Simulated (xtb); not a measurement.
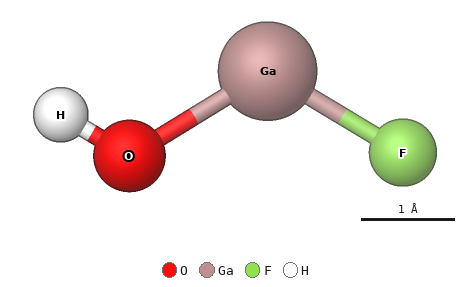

The input geometry (ball-and-stick view, seen at a tilt). Sticks mark near contacts.

Property calculation of GaHOF

System: GaHOF, multiplicity 2.
Method: GFN2-xTB, ALPB solvent dmf (xtb 6.7.1).

## Input (mol.xyz)
```
4

O     -0.92366     0.10456    -0.32769
Ga     0.79455     0.17414     0.12593
F      1.42937    -1.12944     1.02284
H     -1.23291     0.75104    -0.80824
```

## File input.inp
```
$scc
   broydamp=0.1
   guess=goedecker
$end
```

Launched with:
```bash
xtb mol.xyz --ceh --uhf 1 --alpb dmf --input input.inp --gfn 2 -v --parallel 1 | tee out.txt
```

## Output
```
* xtb version 6.7.1
$$$$$$$$$$$$$$$$$$$$$$$$$$$$$$$$$$$$$$$$$$$$$$$$$$$$$$$$$$$$$$$$$$$$$$$$
 CONSTRAINTS & SCANS: DEBUG SECTION
$$$$$$$$$$$$$$$$$$$$$$$$$$$$$$$$$$$$$$$$$$$$$$$$$$$$$$$$$$$$$$$$$$$$$$$$
   ID    Z sym.   atoms
    1    8 O      1
    2   31 Ga     2
    3    9 F      3
    4    1 H      4
$$$$$$$$$$$$$$$$$$$$$$$$$$$$$$$$$$$$$$$$$$$$$$$$$$$$$$$$$$$$$$$$$$$$$$$$

           -------------------------------------------------
          |                Calculation Setup                |
           -------------------------------------------------

          program call               : xtb mol.xyz --ceh --uhf 1 --alpb dmf --input input.inp --gfn 2 -v --parallel 1
          coordinate file            : mol.xyz
          xtbhome directory          : .
          path for xtb               : [file]
          xcontrol input file        : input.inp
          omp threads                :                     1

------------------------------------
 Calculation of CEH charges
 CEH charges written to ceh.charges
------------------------------------

           -------------------------------------------------
          |                 G F N 2 - x T B                 |
           -------------------------------------------------

      * Hamiltonian:
        H0-scaling (s, p, d)           1.850000    2.230000    2.230000
        zeta-weighting                 0.500000
      * Dispersion:
        s8                             2.700000
        a1                             0.520000
        a2                             5.000000
        s9                             5.000000
      * Repulsion:
        kExp                           1.500000    1.000000
        rExp                           1.000000
      * Coulomb:
        alpha                          2.000000
        third order                    shell-resolved
        anisotropic                    true
        a3                             3.000000
        a5                             4.000000
        cn-shift                       1.200000
        cn-exp                         4.000000
        max-rad                        5.000000

      * Solvation model:               ALPB
        Solvent                        dmf
        Parameter file                 internal GFN2-xTB/ALPB
        Dielectric constant                3.7000E+01
        Reference state                gsolv [1 M gas/solution]
        Free energy shift                  6.0086E-03 Eh       3.7705E+00 kcal/mol
        Temperature                        2.9815E+02 K
        Density                            9.5000E-01 kg/L
        Solvent mass                       7.3100E+01 g/mol
        Interaction kernel             P16
        Born radius scaling (c1)           1.8540E+00
        Born radii integrator          GBOBC
        Born offset                        0.0000E+00 a0       0.0000E+00 AA
        H-bond correction              true
        Ion screening                  false
        Surface tension                    1.0000E-05 Eh       1.5569E+01 dyn/cm
        Grid points                               230 per atom

          ...................................................
          :                      SETUP                      :
          :.................................................:
          :  # basis functions                  19          :
          :  # atomic orbitals                  18          :
          :  # shells                            8          :
          :  # electrons                        17          :
          :  max. iterations                   250          :
          :  Hamiltonian                  GFN2-xTB          :
          :  restarted?                      false          :
          :  GBSA solvation                   true          :
          :  PC potential                    false          :
          :  electronic temp.          300.0000000     K    :
          :  accuracy                    1.0000000          :
          :  -> integral cutoff          0.2500000E+02      :
          :  -> integral neglect         0.1000000E-07      :
          :  -> SCF convergence          0.1000000E-05 Eh   :
          :  -> wf. convergence          0.1000000E-03 e    :
          :  Broyden damping             0.1000000          :
          :  net charge                          0          :
          :  unpaired electrons                  1          :
          ...................................................

 iter      E             dE          RMSdq      gap      omega  full diag
   1    -10.6287397 -0.106287E+02  0.102E+01    6.60       0.0  T
   2    -10.6291300 -0.390338E-03  0.917E+00    6.62       1.0  T
   3    -10.6287601  0.369946E-03  0.150E+00    6.67       1.0  T
   4    -10.6292266 -0.466499E-03  0.496E-01    6.66       1.0  T
   5    -10.6293884 -0.161839E-03  0.218E-01    6.65       1.0  T
   6    -10.6293899 -0.141589E-05  0.190E-01    6.65       1.0  T
   7    -10.6294025 -0.126330E-04  0.246E-02    6.66       2.0  T
   8    -10.6294036 -0.114977E-05  0.153E-02    6.66       3.3  T
   9    -10.6294037 -0.680169E-07  0.119E-02    6.66       4.2  T
  10    -10.6294037 -0.822136E-08  0.154E-03    6.66      32.4  T
  11    -10.6294037  0.173229E-09  0.114E-03    6.66      43.8  T
  12    -10.6294037 -0.515531E-09  0.261E-04    6.66     191.4  T
  13    -10.6294037 -0.884626E-11  0.894E-05    6.66     559.0  T

   *** convergence criteria satisfied after 13 iterations ***

         #    Occupation            Energy/Eh            Energy/eV
      -------------------------------------------------------------
         1        2.0000           -0.8043012             -21.8861
       ...           ...                  ...                  ...
         3        2.0000           -0.5903992             -16.0656
         4        2.0000           -0.5357568             -14.5787
         5        2.0000           -0.5022771             -13.6677
         6        2.0000           -0.5021722             -13.6648
         7        2.0000           -0.4970032             -13.5241
         8        2.0000           -0.4906781             -13.3520
         9        1.0000           -0.3984164             -10.8415 (HOMO)
        10                         -0.1537668              -4.1842 (LUMO)
        11                         -0.0908192              -2.4713
        12                         -0.0430906              -1.1726
        13                          0.0017514               0.0477
        14                          0.0547199               1.4890
       ...                                ...                  ...
        18                          0.8750352              23.8109
      -------------------------------------------------------------
                  HL-Gap            0.2446495 Eh            6.6573 eV
             Fermi-level           -0.3603194 Eh           -9.8048 eV

 SCC (total)                   0 d,  0 h,  0 min,  0.003 sec
 SCC setup                      ...        0 min,  0.000 sec (  4.617%)
 Dispersion                     ...        0 min,  0.000 sec (  0.683%)
 classical contributions        ...        0 min,  0.000 sec (  0.208%)
 integral evaluation            ...        0 min,  0.000 sec ( 14.075%)
 iterations                     ...        0 min,  0.002 sec ( 56.866%)
 molecular gradient             ...        0 min,  0.001 sec ( 20.404%)
 printout                       ...        0 min,  0.000 sec (  2.728%)

         :::::::::::::::::::::::::::::::::::::::::::::::::::::
         ::                     SUMMARY                     ::
         :::::::::::::::::::::::::::::::::::::::::::::::::::::
         :: total energy             -10.579823664380 Eh    ::
         :: total w/o Gsasa/hb       -10.568047322588 Eh    ::
         :: gradient norm              0.182010731570 Eh/a0 ::
         :: HOMO-LUMO gap              6.657252589814 eV    ::
         ::.................................................::
         :: HOMO orbital eigv.       -10.841461469168 eV    ::
         :: LUMO orbital eigv.        -4.184208879354 eV    ::
         ::.................................................::
         :: SCC energy               -10.629403734574 Eh    ::
         :: -> isotropic ES            0.052863482167 Eh    ::
         :: -> anisotropic ES         -0.001268055815 Eh    ::
         :: -> anisotropic XC         -0.000694200610 Eh    ::
         :: -> dispersion             -0.001093793471 Eh    ::
         :: -> Gsolv                  -0.014676091612 Eh    ::
         ::    -> Gelec               -0.002899749821 Eh    ::
         ::    -> Gsasa               -0.012213137851 Eh    ::
         ::    -> Ghb                 -0.005571800391 Eh    ::
         ::    -> Gshift               0.006008596451 Eh    ::
         :: repulsion energy           0.049580070194 Eh    ::
         :: add. restraining           0.000000000000 Eh    ::
         :: total charge               0.000000000000 e     ::
         ::.................................................::
         :: atomisation energy         0.723724590143 Eh    ::
         :::::::::::::::::::::::::::::::::::::::::::::::::::::

           -------------------------------------------------
          |                Property Printout                |
           -------------------------------------------------

    * Orbital Energies and Occupations

         #    Occupation            Energy/Eh            Energy/eV
      -------------------------------------------------------------
         1        2.0000           -0.8043012             -21.8861
         2        2.0000           -0.7007978             -19.0697
         3        2.0000           -0.5903992             -16.0656
         4        2.0000           -0.5357568             -14.5787
         5        2.0000           -0.5022771             -13.6677
         6        2.0000           -0.5021722             -13.6648
         7        2.0000           -0.4970032             -13.5241
         8        2.0000           -0.4906781             -13.3520
         9        1.0000           -0.3984164             -10.8415 (HOMO)
        10                         -0.1537668              -4.1842 (LUMO)
        11                         -0.0908192              -2.4713
        12                         -0.0430906              -1.1726
        13                          0.0017514               0.0477
        14                          0.0547199               1.4890
        15                          0.0731993               1.9919
        16                          0.2496385               6.7930
        17                          0.7035625              19.1449
        18                          0.8750352              23.8109
      -------------------------------------------------------------
                  HL-Gap            0.2446495 Eh            6.6573 eV
             Fermi-level           -0.3603194 Eh           -9.8048 eV

     #   Z          covCN         q      C6AA      α(0)
     1   8 O        1.565    -0.480    22.536     6.405
     2  31 Ga       1.465     0.346   229.037    35.145
     3   9 F        0.694    -0.262    11.906     4.074
     4   1 H        0.825     0.396     0.489     1.097

 Mol. C6AA /au·bohr⁶  :        542.841494
 Mol. C8AA /au·bohr⁸  :      37840.981518
 Mol. α(0) /au        :         46.721155

Wiberg/Mayer (AO) data.
largest (>0.10) Wiberg bond orders for each atom

 ---------------------------------------------------------------------------
     #   Z sym  total        # sym  WBO       # sym  WBO       # sym  WBO
 ---------------------------------------------------------------------------
     1   8 O    2.188 --     2 Ga   1.274     4 H    0.812     3 F    0.101
     2  31 Ga   2.459 --     1 O    1.274     3 F    1.158
     3   9 F    1.262 --     2 Ga   1.158     1 O    0.101
     4   1 H    0.843 --     1 O    0.812
 ---------------------------------------------------------------------------

Topologies differ in total number of bonds
Writing topology from bond orders to xtbtopo.mol

molecular dipole:
                 x           y           z       tot (Debye)
 q only:       -0.272       1.140      -0.731
   full:       -0.084       1.403      -0.823       4.140
molecular quadrupole (traceless):
                xx          xy          yy          xz          yz          zz
 q only:       -0.146       0.802      -0.045      -0.528       0.460       0.191
  q+dip:        0.264       1.268      -0.219      -0.613       0.603      -0.044
   full:       -0.545       1.561      -0.140      -1.377       1.358       0.685

           -------------------------------------------------
          | TOTAL ENERGY              -10.579823664380 Eh   |
          | GRADIENT NORM               0.182010731570 Eh/α |
          | HOMO-LUMO GAP               6.657252589814 eV   |
           -------------------------------------------------

------------------------------------------------------------------------
 unit  open   action     filename
   10 false : read       input.inp
   10 false : read       mol.xyz
   10 false : read       input.inp
   10 false : read       [file]
   10 false : written    ceh.charges
   10 false : written    charges
   10 false : written    wbo
   10 false : written    xtbtopo.mol
   10 false : written    xtbrestart

------------------------------------------------------------------------
------------------------------------------------------------------------
 total:
 *  cpu-time:     0 d,  0 h,  0 min,  0.014 sec
 * ratio c/w:     1.000 speedup
 SCF:
 *  cpu-time:     0 d,  0 h,  0 min,  0.003 sec
 * ratio c/w:     1.000 speedup
```

## Standard error
```
normal termination of xtb
```

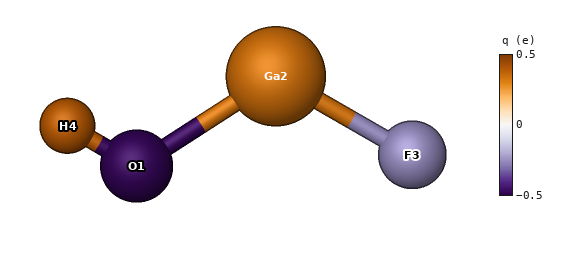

Mulliken charges, as the colour of each atom (ball-and-stick view, seen on its broad side; atoms are numbered from 1 in the order of the input). By element: O −0.48, Ga +0.35, F −0.26 and H +0.40 e.

## Results in brief

- outcome: converged
- electrons treated: 17
- total energy: −10.579824 hartree
- dispersion energy: −0.001094 hartree
- solvation energy: −0.014676 hartree
- basis functions: 19
- dipole moment: 4.14 D
- hardware: 1 thread of Intel Xeon @ 2.50GHz (Skylake/Cascade Lake), 16 GiB of memory available, shared host
- peak memory: 0.071 GiB

## Notes

Settings noted for this run: method = gfn2-xtb; task = ceh; x = {"broyden_damping": 0.1, "guess": "goedecker"}; geo = {"rattle": 0.03}; partner = rattled; sm = ALPB; solvent = dmf.
